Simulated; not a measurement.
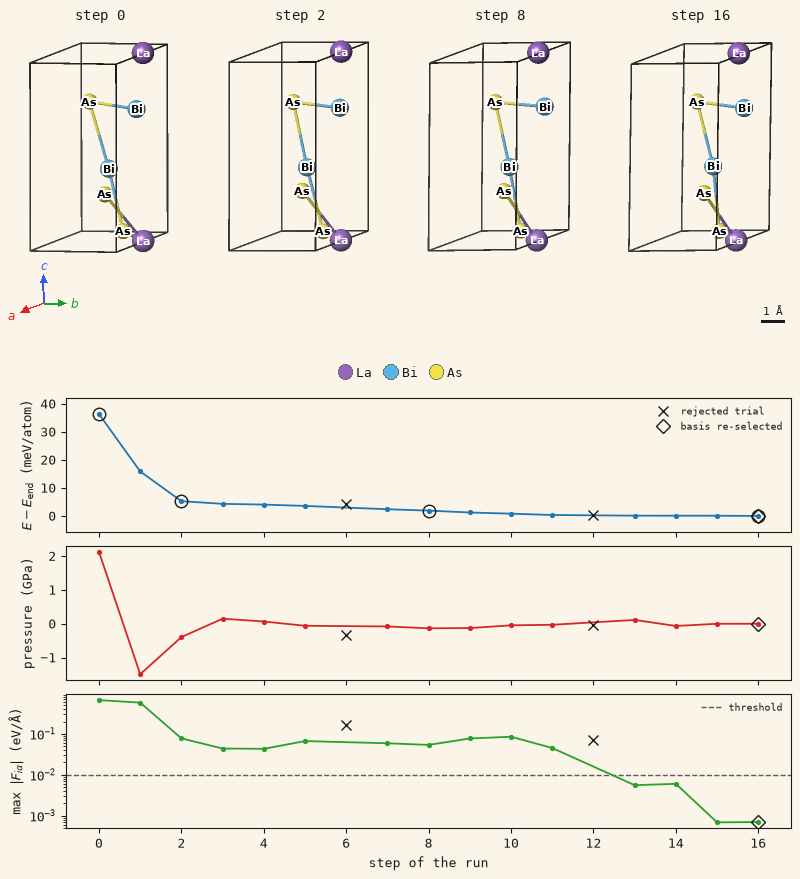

Frames of a relaxation of a crystal of LaBi2As3 (built on the SrCu2O3-65 type type), marked on the history of the run. Style: ball-and-stick. Shown: the cell of the calculation, reduced to other axes, from a free direction. Lengths and directions refer to the drawn axes.

Case: shaken.

All numbers below come from an electronic-structure code, DFT, PBEsol, plane waves, PAW.

Input
```yaml
crystal:
  lattice:
    - [2.734754559, -8.5423798348, -0.0079521814]
    - [2.9952643575, 8.630322447, -0.0399249771]
    - [-0.0263917971, -0.0059497197, 3.1406180042]
  atoms:
    - { symbol: La, position: [-0.0163079393, -0.017406526, 0.5537056694] }
    - { symbol: Bi, position: [0.6650018305, 0.3294345233, -0.0190725782] }
    - { symbol: Bi, position: [0.313011847, 0.6569716702, -0.026783145] }
    - { symbol: As, position: [0.1526936761, 0.8493518039, 0.0314857084] }
    - { symbol: As, position: [0.8239465893, 0.127799184, -0.0595516527] }
    - { symbol: As, position: [0.5018143106, 0.4967302949, -0.0221646344] }
kpoints:
  mp_grid: { grid: [4, 4, 6] }
hamiltonian:
  xc: pbesol
scf:
  occupations: { method: fermi_dirac, width: 0.05 }
relax:
  f_tol: 0.01
  cell: {}
  max_steps: 120
```

Run as
```bash
dft run input.yaml --threads 2 --pin off --max-ram 2211MiB --backend cpu --events-out ev --progress --plain --runs-dir out
```

What happens along the run?

The energy falls by 36.3 meV per atom in 13 accepted moves (16 points after the start). The largest force component goes from 0.67 to 0.0007 eV/Å. The pressure goes from 2.12 to 0.00 GPa. The line search rejected the trial steps at points 6, 12 of the run. The SCF was repeated once at an unchanged geometry on a basis and grid sized afresh for the cell, which shifted the energy by 0.1 meV per atom at most. The largest moves relative to the cell, 0.36 Å, are those of La1 and As6. La1 goes along [1 −1 0]. By element the largest moves are La 0.36 Å, As 0.36 Å, Bi 0.26 Å. The volume changes by +2.0 %, with a 3.141 → 3.198 Å (+1.8 %), b 5.731 → 5.798 Å (+1.2 %), c 8.969 → 8.981 Å (+0.1 %), α 73.1° → 71.2°, β 89.9° → 90.0°, γ 89.0° → 90.0°. Among the contacts that change: La1–As5 2.882 → 3.101 Å, La1–As6 3.098 → 3.271 Å, Bi2–As4 2.856 → 3.027 Å, La1–As5 (another image) 3.256 → 3.101 Å. Among the angles between lasting bonds that change: Bi2–As6–Bi3 178.2° → 159.9°, As4–Bi2–As6 86.5° → 73.9°, La1–As6–Bi2 92.6° → 81.2°. The space group (tolerance 0.01 Å) goes from P1 (No. 1) to Amm2 (No. 38). Cost: 11 min on 2 threads of Intel(R) Xeon(R) Processor @ 2.50GHz (Skylake/Cascade Lake), on a shared host, peak memory 0.69 GiB. From step 0 to 2: As5 moves most (0.18 Å), volume +2.7 %, energy −31.1 meV per atom. From step 2 to 8: La1 moves most (0.25 Å), volume −0.6 %, energy −3.4 meV per atom. From step 8 to 16: Bi2 moves most (0.16 Å), energy −1.9 meV per atom.

```
step  E − E(0), meV/atom  largest force component, eV/Å  pressure, GPa  volume, Å³/atom                      note
   0                0.00                         0.6729           2.12           25.745                          
   1              -20.46                         0.5834          -1.49           26.940                          
   2              -31.06                         0.0778          -0.39           26.433                          
   3              -32.02                         0.0439           0.15           26.221                          
   4              -32.28                         0.0432           0.07           26.242                          
   5              -32.75                         0.0668          -0.06           26.259                          
   6              -32.23                         0.1689          -0.33           26.271                  rejected
   7              -33.94                         0.0591          -0.08           26.269                          
   8              -34.43                         0.0538          -0.14           26.272                          
   9              -35.10                         0.0773          -0.13           26.284                          
  10              -35.52                         0.0853          -0.05           26.349                          
  11              -35.98                         0.0452          -0.03           26.296                          
  12              -35.85                         0.0717          -0.03           26.238                  rejected
  13              -36.23                         0.0056           0.11           26.222                          
  14              -36.24                         0.0060          -0.07           26.295                          
  15              -36.25                         0.0007           0.00           26.272                          
  16              -36.33                         0.0007           0.00           26.272  same geometry, new basis
```
